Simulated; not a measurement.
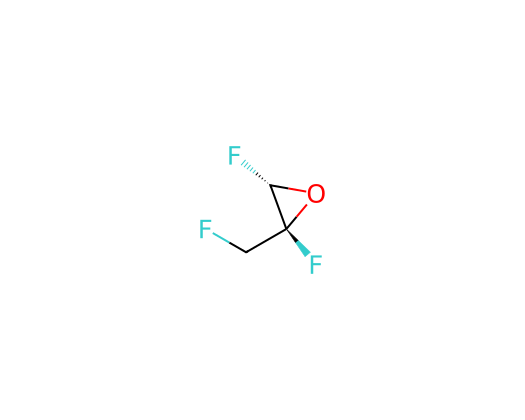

Skeletal drawing of a molecule.

**Give its SMILES.**

FC[C@@]1(F)O[C@H]1F

**Give the formula, hydrogens included.**

C3H3F3O.

**An optimisation with PBE0-D4/def2-TZVP gave a structure of which point group?**

C1.

The parts below concern this one geometry. Atoms keep their numbers from picture to picture. The computed structure is the end point of a PBE0-D4/def2-TZVP optimisation.

**Shape**

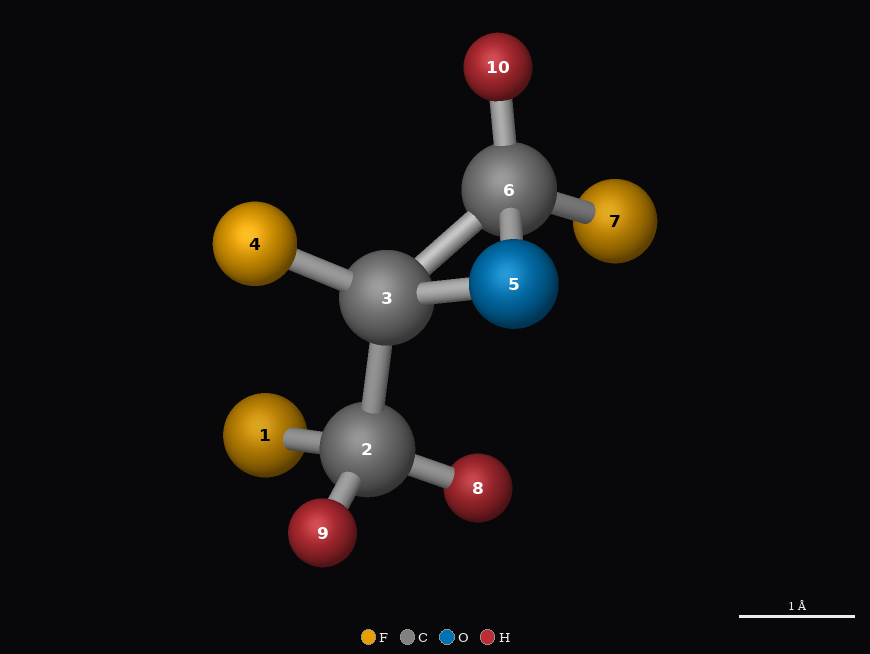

The atoms are numbered.

**Describe the coordination of atom 2.**

C2 has 4 neighbours (F1 at 1.37, C3 at 1.50, H8 at 1.09, H9 at 1.09 Å); the arrangement is tetrahedral.

**What is the dihedral angle F4–C3–O5–C6?**

110° in size, that is anticlinal.

**Levels of theory compared**

Program: an electronic-structure code.

Tabulate dipole (D), HOMO–LUMO gap (eV), HOMO energy (eV) at these levels: B3LYP-D4/def2-TZVPP; PBE-D4/def2-TZVPP; r2SCAN-D4/def2-TZVPP; ωB97M-V/def2-TZVPP.

```tsv
level	dipole (D)	HOMO–LUMO gap (eV)	HOMO energy (eV)
B3LYP-D4/def2-TZVPP	0.64	9.89	−9.07
PBE-D4/def2-TZVPP	0.62	7.75	−7.65
r2SCAN-D4/def2-TZVPP	0.64	8.52	−7.98
ωB97M-V/def2-TZVPP	0.62	14.55	−11.62
```

**Charges**

The questions are on Mulliken charges. Level of theory: RKS ωB97M-V/def2-TZVPP.

Give the Mulliken charges atom by atom.

```
atom  value (e)
  F1      −0.21
  C2       0.08
  C3       0.24
  F4      −0.18
  O5      −0.28
  C6       0.22
  F7      −0.19
  H8       0.10
  H9       0.10
 H10       0.12
```

**Thermal motion**

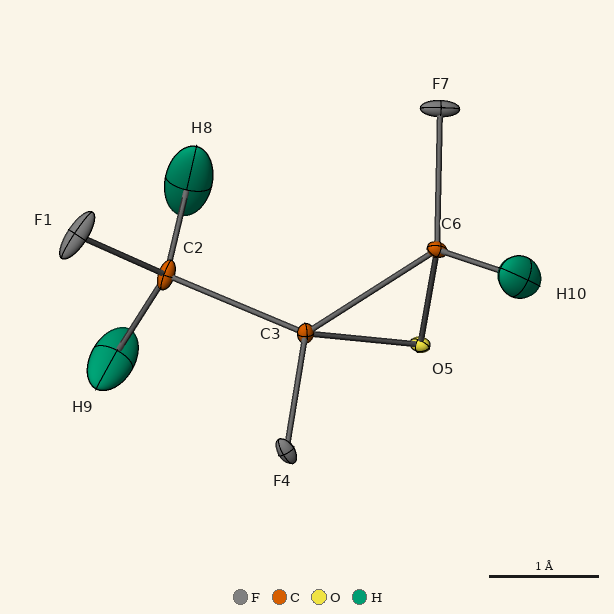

Displacement ellipsoids at the 50 % level, from the internal vibrations of the free molecule (harmonic, no overall translation or rotation; no half-axis is drawn under 0.075 Å). Vibrations computed with RKS PBE0-D4/def2-TZVP. Temperature: 298 K.

**Which atom has the largest mean-square displacement?**

H8, with U_eq = 0.0352 Å².

**Does H8 move more along its bond or across it?**

Across it: the root-mean-square amplitude is 0.102 Å along the bond and up to 0.281 Å across, since bending and torsion are softer than stretching.

List U_eq and the three principal root-mean-square amplitudes for each kind of atom.

```json
{"atom": "F1", "U_eq (Å²)": "0.0108", "rms amplitudes (Å)": "0.028, 0.064, 0.165"}
{"atom": "C2", "U_eq (Å²)": "0.0041", "rms amplitudes (Å)": "0.040, 0.046, 0.092"}
{"atom": "C3", "U_eq (Å²)": "0.0025", "rms amplitudes (Å)": "0.036, 0.047, 0.064"}
{"atom": "F4", "U_eq (Å²)": "0.0039", "rms amplitudes (Å)": "0.034, 0.055, 0.086"}
{"atom": "O5", "U_eq (Å²)": "0.0024", "rms amplitudes (Å)": "0.039, 0.039, 0.065"}
{"atom": "C6", "U_eq (Å²)": "0.0023", "rms amplitudes (Å)": "0.035, 0.039, 0.064"}
{"atom": "F7", "U_eq (Å²)": "0.0057", "rms amplitudes (Å)": "0.033, 0.047, 0.118"}
{"atom": "H8", "U_eq (Å²)": "0.0352", "rms amplitudes (Å)": "0.083, 0.140, 0.281"}
{"atom": "H9", "U_eq (Å²)": "0.0329", "rms amplitudes (Å)": "0.085, 0.130, 0.273"}
{"atom": "H10", "U_eq (Å²)": "0.0167", "rms amplitudes (Å)": "0.081, 0.125, 0.167"}
```

Mulliken values depend strongly on the basis set and can even reverse the polarity of a bond.

Wall time of the runs with 10 atoms in the input: PBE-D4/def2-TZVPP single point, 7 s; r2SCAN-D4/def2-TZVPP single point, 9.5 s; B3LYP-D4/def2-TZVPP single point, 12 s; wB97M-V/def2-TZVPP single point, 23 s; PBE0-D4/def2-TZVP relaxation, 58 s; PBE0-D4/def2-TZVP vibrational analysis, 6.1 min. They ran on 4 threads of Intel Xeon at 2.5 GHz. Launch command: `dft run in.yaml --threads 4 --pin off --events-out ev --progress --plain --max-ram 10444MiB`. Each time covers all that its run computed. The hosts were shared, and the program was a development build.
